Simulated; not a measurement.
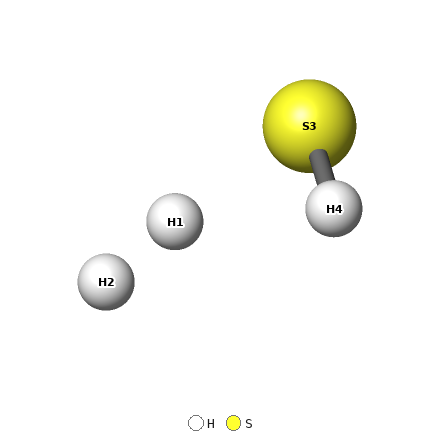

The system is the reacting system H3S (fragments H₂ + HS where the first distance is long, H₂S + H where the second is long), spin multiplicity 2; the picture shows the reference structure. 
- The first coordinate is: distance H1–S3 (bond that forms); the second: distance H1–H2 (bond that breaks).
- Relaxed at each point: all other coordinates.
- The scan uses a 7 × 7 grid.
- Points are written as (first, second).
- Energies are in kJ/mol, from the lowest grid point.
- In part of the range the unrestricted reference is strongly spin-contaminated.
- Computed with an electronic-structure code, UKS r2SCAN0-D4/def2-TZVP.

Its coordinates:

```xyz
4

H    -0.6452    0.2005    0.3252
H    -1.5968    0.2464    0.1376
S     1.1385    0.0052    0.3967
H     1.1036   -0.4520   -0.8596
```

Range: distance H1–S3 (bond that forms) from 1.224 to 2.724 Å; distance H1–H2 (bond that breaks) from 0.666 to 2.466 Å.

> What landscape does the calculation give?

The lowest grid point is at (2.724 Å, 0.666 Å). It lies in a valley that leaves the map towards separated partners. Some other grid points that lie below all their computed neighbours, which need not make them true minima: (1.384 Å, 1.423 Å) (48 kJ/mol higher). The highest grid point, (2.724 Å, 2.466 Å), lies 395 kJ/mol above the lowest.

| second ↓, first → | 1.224 | 1.384 | 1.604 | 1.855 | 2.128 | 2.418 | 2.724 |
| --- | --- | --- | --- | --- | --- | --- | --- |
| 2.466 | 68 | 50 | 109 | 211 | 310 | 366 | 395 |
| 2.099 | 68 | 50 | 107 | 206 | 297 | 350 | 376 |
| 1.750 | 71 | 49 | 101 | 190 | 268 | 313 | 335 |
| 1.423 | 78 | 48 | 85 | 153 | 208 | 239 | 253 |
| 1.122 | 97 | 48 | 55 | 84 | 105 | 113 | 115 |
| 0.858 | 147 | 64 | 26 | 15 | 10 | 8 | 7 |
| 0.666 | 253 | 138 | 64 | 28 | 11 | 3 | 0 |

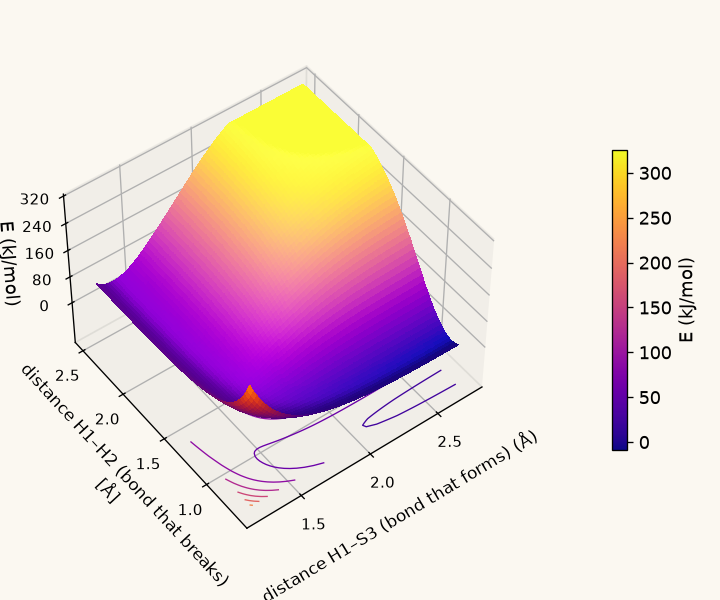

In the figure: a relief with its contours projected below, any walls above the top of the colour scale cut off. Between grid points the surface is interpolated.

The whole map (49 points run) took 17 min on 1 thread of Arm Neoverse V1, on a shared host.
